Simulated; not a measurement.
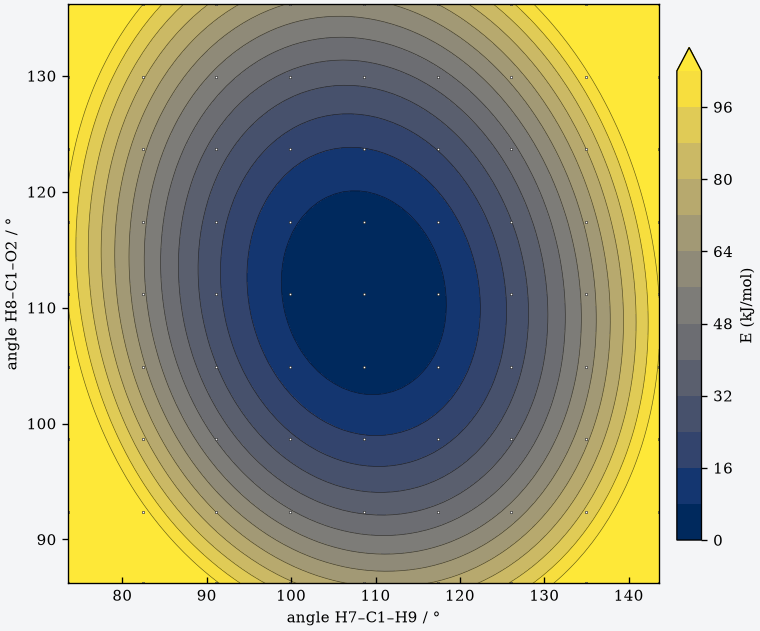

Energy landscape of C₂H₄ClNOSi, SMILES CO[SiH](Cl)C#N. The first coordinate is: angle H7–C1–H9; the second: angle H8–C1–O2. Nothing is relaxed (all other coordinates rigid). The scan uses a 9 × 9 grid. Points are written as (first, second). Energies are in kJ/mol, from the lowest grid point. All numbers below come from an electronic-structure code, RKS PBE0-D4/def2-SVP.

In the figure: filled contours, dots at the grid points, one colour for all values above the top of the scale. Between grid points the surface is interpolated. 

Where are the wells?

Answer. The lowest grid point is at (108.6°, 111.2°). It is the only kind of minimum in the scanned range. The highest grid point, (73.6°, 86.2°), lies 192 kJ/mol above the lowest. Round the minimum the two coordinates are weakly coupled (coupling 0.11 in units of the two stiffnesses).

The whole map (81 points run) took 9.2 min on 1 thread of Arm Neoverse V1 (shared host).
